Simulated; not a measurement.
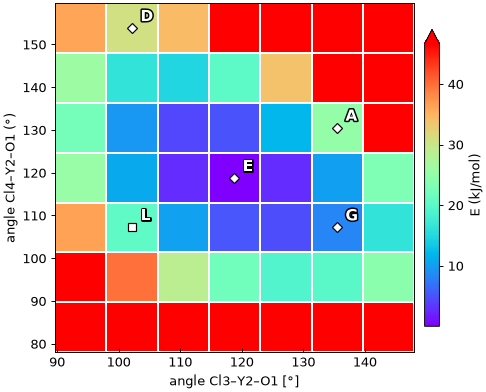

Cl2HOY, SMILES [OH][Y]([Cl])[Cl]. 
- First axis: angle Cl3–Y2–O1. Second axis: angle Cl4–Y2–O1.
- Nothing is relaxed (all other coordinates rigid).
- Grid: 7 × 7 points.
- Energies: kJ/mol, counted from the relaxed molecule at the same level.
- The calculation used RKS r2SCAN-D4/def2-TZVP.

The picture shows one coloured cell a grid point, one colour for all values above the top of the scale, lettered points.

### Is E the lowest point of the computed grid?

Yes. E, at angle Cl3–Y2–O1 = 118.8°, angle Cl4–Y2–O1 = 118.8°, has the lowest energy of the grid.

### Rank the lettered points by energy, lowest first.

E (0 kJ/mol), G (8 kJ/mol), L (20 kJ/mol), A (25 kJ/mol), D (31 kJ/mol).

The run behind this (5 atoms in its input) took 10 min of wall time on one thread of Arm Neoverse V1. The host was shared, so the time is rough. The program was a development build.
